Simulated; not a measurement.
**Run report: C3H12BNSi, nudged elastic band (part 2 of 2)**

The same run, continued: C3H12BNSi; RKS B3LYP/6-31G*. It belongs to a series of runs on one base structure; here: band between the two ends.

Geometry of the input (Å):
```
C  0.5780  -2.0939  -0.2279
C  1.2737  -0.8265  -0.7625
B  0.5946  0.5502  -0.3390
N  1.3902  1.5542  0.2416
C  -0.9551  0.8310  -0.5604
Si -1.9419  0.7898  1.0510
H  1.0650  -3.0072  -0.5906
H  -0.4723  -2.1386  -0.5396
H  0.5922  -2.1276  0.8680
H  2.3353  -0.8477  -0.4732
H  1.2695  -0.8697  -1.8643
H  2.3770  1.4344  0.4270
H  1.0395  2.4615  0.5200
H  -1.1136  1.8291  -0.9949
H  -1.4033  0.1081  -1.2538
H  -1.7101  -0.4693  1.8121
H  -1.5471  1.9266  1.9324
H  -3.4090  0.9072  0.8059
```

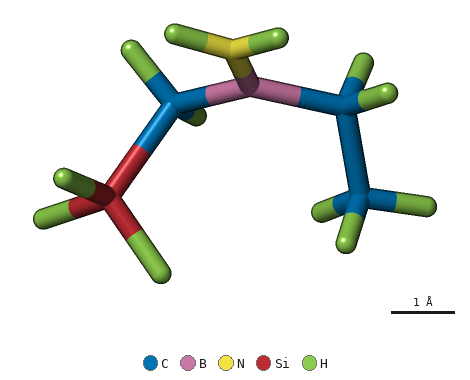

The input geometry (stick view, seen at a tilt).

The last band as extended XYZ (Å, eV, eV/Å)
```
18
Properties=species:S:1:pos:R:3:forces:R:3 image=0 energy=-13352.68450
C     0.5780   -2.0939   -0.2279    0.0002   0.0002  -0.0009
C     1.2737   -0.8265   -0.7625    0.0003  -0.0002   0.0042
B     0.5946    0.5502   -0.3390    0.0025  -0.0031  -0.0017
N     1.3902    1.5542    0.2416   -0.0018   0.0031   0.0000
C    -0.9551    0.8310   -0.5604   -0.0041  -0.0009  -0.0087
Si   -1.9419    0.7898    1.0510    0.0013   0.0112   0.0031
H     1.0650   -3.0072   -0.5906    0.0005   0.0005  -0.0006
H    -0.4723   -2.1386   -0.5396   -0.0005  -0.0010  -0.0001
H     0.5922   -2.1276    0.8680    0.0002  -0.0020   0.0001
H     2.3353   -0.8477   -0.4732   -0.0011   0.0005   0.0003
H     1.2695   -0.8697   -1.8643   -0.0002   0.0014   0.0004
H     2.3770    1.4344    0.4270   -0.0019  -0.0007  -0.0006
H     1.0395    2.4615    0.5200    0.0017  -0.0006  -0.0005
H    -1.1136    1.8291   -0.9949    0.0014  -0.0046   0.0041
H    -1.4033    0.1081   -1.2538    0.0027   0.0038   0.0023
H    -1.7101   -0.4693    1.8121   -0.0031   0.0033  -0.0033
H    -1.5471    1.9266    1.9324    0.0013  -0.0041  -0.0007
H    -3.4090    0.9072    0.8059    0.0004  -0.0066   0.0024
18
Properties=species:S:1:pos:R:3:forces:R:3 image=1 energy=-13352.67217
C     0.4562   -2.1256   -0.3669    0.0003  -0.0004   0.0027
C     1.3136   -0.8615   -0.5460    0.0004   0.0008  -0.0025
B     0.5995    0.5470   -0.3196    0.0006  -0.0002   0.0006
N     1.3948    1.6384    0.0786   -0.0004  -0.0008   0.0027
C    -0.9565    0.7817   -0.5325    0.0002   0.0007  -0.0012
Si   -1.8817    0.8119    1.1172   -0.0014  -0.0001   0.0002
H     1.0334   -3.0377   -0.5616    0.0004   0.0000   0.0000
H    -0.3989   -2.1318   -1.0534   -0.0031  -0.0007   0.0054
H     0.0559   -2.2028    0.6508    0.0047   0.0001   0.0048
H     2.2080   -0.9349    0.0917    0.0039   0.0007  -0.0059
H     1.7058   -0.8506   -1.5774   -0.0047  -0.0002  -0.0052
H     2.3855    1.5607    0.2664   -0.0001  -0.0009   0.0028
H     1.0388    2.5769    0.2024    0.0002  -0.0005   0.0036
H    -1.1548    1.7477   -1.0186    0.0008   0.0006  -0.0004
H    -1.4087    0.0051   -1.1607    0.0004   0.0009  -0.0015
H    -1.5359   -0.3618    1.9667   -0.0016  -0.0008  -0.0020
H    -1.5311    2.0397    1.8870   -0.0002  -0.0001  -0.0010
H    -3.3615    0.8088    0.9278   -0.0006   0.0008  -0.0029
18
Properties=species:S:1:pos:R:3:forces:R:3 image=2 energy=-13352.66116
C     0.4058   -2.1277   -0.5053    0.0001   0.0004   0.0004
C     1.3034   -0.8956   -0.3133   -0.0001   0.0004   0.0007
B     0.5993    0.5395   -0.3203    0.0015   0.0020  -0.0034
N     1.4121    1.6729   -0.1240   -0.0052  -0.0026  -0.0013
C    -0.9623    0.7513   -0.5010   -0.0007   0.0004   0.0002
Si   -1.8401    0.8401    1.1722   -0.0019   0.0028   0.0012
H     0.9847   -3.0591   -0.4914    0.0012   0.0001   0.0011
H    -0.1280   -2.0918   -1.4628    0.0020  -0.0014  -0.0005
H    -0.3500   -2.2025    0.2858   -0.0001  -0.0004  -0.0009
H     1.8663   -1.0039    0.6277   -0.0011   0.0016   0.0013
H     2.0783   -0.8920   -1.0971    0.0004   0.0006   0.0020
H     2.4090    1.6204    0.0394   -0.0002   0.0029  -0.0104
H     1.0575    2.6200   -0.1197    0.0067  -0.0029   0.0098
H    -1.1901    1.6887   -1.0280   -0.0006  -0.0015   0.0009
H    -1.4216   -0.0637   -1.0731   -0.0001  -0.0017  -0.0007
H    -1.4432   -0.2896    2.0591   -0.0036  -0.0014  -0.0012
H    -1.4947    2.1071    1.8775    0.0021  -0.0005   0.0014
H    -3.3240    0.7971    1.0260   -0.0005   0.0013  -0.0005
18
Properties=species:S:1:pos:R:3:forces:R:3 image=3 energy=-13351.90986
C     0.4390   -2.1377   -0.4717    0.0013   0.0013  -0.0445
C     1.2797   -0.8738   -0.2458    0.0199  -0.0054  -0.0838
B     0.5811    0.5518   -0.3524    0.0054   0.0012  -0.0548
N     1.3930    1.7543   -0.3059    0.0357  -0.0070  -0.1559
C    -0.9823    0.7200   -0.5018   -0.0070   0.0019   0.0951
Si   -1.9122    0.8842    1.1238   -0.0377   0.0016   0.0423
H     1.0249   -3.0520   -0.3186    0.0050  -0.0009  -0.0184
H     0.0350   -2.1715   -1.4899   -0.0140  -0.0322  -0.0335
H    -0.4129   -2.1818    0.2184    0.0187   0.0229  -0.0219
H     1.6797   -0.8948    0.7870   -0.0207   0.0389  -0.0828
H     2.1861   -0.8949   -0.8692    0.0466  -0.0265  -0.0590
H     2.3184    1.7197   -0.7004    0.5425  -0.4591   0.1803
H     1.4480    2.2979    0.5425   -0.5506   0.4741  -0.0146
H    -1.1901    1.6275   -1.0838    0.0062  -0.0187   0.0493
H    -1.4193   -0.1337   -1.0384    0.0100  -0.0062   0.0749
H    -1.6884   -0.3120    1.9824   -0.0195   0.0020   0.0455
H    -1.4390    2.0826    1.8734   -0.0127   0.0003   0.0386
H    -3.3780    1.0256    0.9023   -0.0290   0.0120   0.0431
18
Properties=species:S:1:pos:R:3:forces:R:3 image=4 energy=-13351.90694
C     0.4155   -2.1456   -0.3835   -0.0107   0.0023   0.0392
C     1.2522   -0.8901   -0.0927   -0.0203  -0.0058   0.0959
B     0.5791    0.5384   -0.3033   -0.0115  -0.0062   0.0365
N     1.3667    1.7473   -0.1053   -0.0406   0.0172   0.1503
C    -0.9463    0.7190   -0.6364    0.0154  -0.0061  -0.0823
Si   -1.8856    0.9180    1.0163    0.0340   0.0028  -0.0473
H     0.9942   -3.0655   -0.2356   -0.0023   0.0013   0.0171
H     0.0545   -2.1561   -1.4201    0.0105   0.0280   0.0310
H    -0.4643   -2.2020    0.2668   -0.0196  -0.0223   0.0215
H     1.6780   -0.9451    0.9218    0.0224  -0.0326   0.0700
H     2.1417   -0.8934   -0.7478   -0.0398   0.0313   0.0510
H     1.7218    2.2354   -0.9152   -0.4967   0.4395  -0.1802
H     2.1111    1.7249    0.5738    0.5152  -0.4530   0.0290
H    -1.1572    1.6456   -1.1860   -0.0046   0.0170  -0.0464
H    -1.4130   -0.1282   -1.1516   -0.0094   0.0039  -0.0712
H    -1.7003   -0.2668    1.9037    0.0218   0.0002  -0.0391
H    -1.4345    2.1171    1.7722    0.0116  -0.0040  -0.0372
H    -3.3512    1.0586    0.7746    0.0248  -0.0134  -0.0379
18
Properties=species:S:1:pos:R:3:forces:R:3 image=5 energy=-13352.66135
C     0.3780   -2.1734   -0.3158   -0.0008  -0.0009  -0.0006
C     1.2961   -0.9569   -0.1220    0.0033  -0.0003   0.0009
B     0.6477    0.4938   -0.2958   -0.0017   0.0025   0.0018
N     1.4806    1.6134   -0.1049   -0.0039   0.0022   0.0004
C    -0.8823    0.7383   -0.6365   -0.0008  -0.0037  -0.0031
Si   -1.9171    0.9860    0.9268    0.0015   0.0031  -0.0006
H     0.9180   -3.1174   -0.1742    0.0010  -0.0002  -0.0003
H    -0.0550   -2.1954   -1.3234    0.0013   0.0004  -0.0010
H    -0.4559   -2.1657    0.3963   -0.0005  -0.0006  -0.0010
H     1.7586   -1.0120    0.8765   -0.0007   0.0007   0.0005
H     2.1446   -1.0334   -0.8213   -0.0011   0.0016   0.0013
H     1.1588    2.5689   -0.1840    0.0089  -0.0046  -0.0085
H     2.4589    1.5423    0.1419   -0.0040   0.0020   0.0053
H    -1.0228    1.6374   -1.2531   -0.0018   0.0005   0.0001
H    -1.3152   -0.1047   -1.1885   -0.0011   0.0000  -0.0001
H    -1.6677   -0.0909    1.9260   -0.0021  -0.0012  -0.0001
H    -1.5839    2.2867    1.5745    0.0022  -0.0021   0.0034
H    -3.3789    0.9942    0.6292    0.0001   0.0006   0.0019
18
Properties=species:S:1:pos:R:3:forces:R:3 image=6 energy=-13352.67204
C     0.3742   -2.1703   -0.0995    0.0002  -0.0003   0.0025
C     1.3200   -0.9713   -0.2812    0.0007   0.0010  -0.0022
B     0.6667    0.4842   -0.2881    0.0003  -0.0003   0.0009
N     1.4683    1.5735    0.1030   -0.0007  -0.0003   0.0029
C    -0.8337    0.7664   -0.7247   -0.0002  -0.0004  -0.0017
Si   -1.9579    1.0035    0.7780    0.0003   0.0003  -0.0013
H     0.9175   -3.1227   -0.1270    0.0003  -0.0001   0.0000
H    -0.3838   -2.2078   -0.8910   -0.0038   0.0001   0.0049
H    -0.1582   -2.1249    0.8578    0.0039   0.0005   0.0055
H     2.1185   -1.0196    0.4751    0.0047  -0.0003  -0.0054
H     1.8424   -1.0837   -1.2467   -0.0040  -0.0004  -0.0059
H     1.1551    2.5351    0.0872   -0.0004  -0.0002   0.0038
H     2.4213    1.4708    0.4254   -0.0005  -0.0008   0.0029
H    -0.9129    1.6866   -1.3211    0.0010   0.0006  -0.0007
H    -1.2468   -0.0483   -1.3314    0.0006   0.0009  -0.0016
H    -1.7938   -0.0953    1.7703   -0.0015  -0.0006  -0.0015
H    -1.6356    2.2838    1.4709   -0.0008  -0.0003  -0.0006
H    -3.3990    1.0513    0.3949   -0.0002   0.0006  -0.0023
18
Properties=species:S:1:pos:R:3:forces:R:3 image=7 energy=-13352.68452
C     0.5768   -2.0947   -0.2234   -0.0018   0.0023   0.0006
C     1.2729   -0.8277   -0.7579    0.0032  -0.0003  -0.0067
B     0.5940    0.5508   -0.3405    0.0093   0.0014   0.0034
N     1.3910    1.5575    0.2340   -0.0015  -0.0021  -0.0016
C    -0.9554    0.8317   -0.5619   -0.0038  -0.0006  -0.0011
Si   -1.9408    0.7890    1.0501   -0.0058   0.0029   0.0060
H     1.0636   -3.0079   -0.5865    0.0010  -0.0019  -0.0001
H    -0.4737   -2.1393   -0.5348    0.0000  -0.0001  -0.0005
H     0.5912   -2.1288    0.8725   -0.0002  -0.0005  -0.0017
H     2.3339   -0.8483   -0.4664   -0.0019   0.0004  -0.0002
H     1.2715   -0.8725   -1.8599   -0.0001  -0.0003   0.0065
H     1.0419    2.4666    0.5080   -0.0017   0.0013  -0.0015
H     2.3778    1.4376    0.4186   -0.0005  -0.0013   0.0010
H    -1.1143    1.8301   -0.9950    0.0014   0.0020   0.0000
H    -1.4036    0.1094   -1.2556   -0.0007  -0.0018  -0.0004
H    -1.7105   -0.4708    1.8097    0.0042  -0.0042  -0.0006
H    -1.5456    1.9236    1.9336    0.0036   0.0031  -0.0004
H    -3.4082    0.9050    0.8074   -0.0047  -0.0003  -0.0027
```

Results in brief

| quantity | value |
| --- | --- |
| outcome | converged |
| highest image above the start | 0.778 eV |
| highest image above the end | 0.778 eV |
| wall time | 12 min (CPU time 24 min) |
| peak memory | 0.3 GiB |

Remarks

Whether the highest image is a saddle point, and of what order, was not checked.

Hardware: 2 threads of Arm Neoverse V2. The host was shared, and the program was a development build.
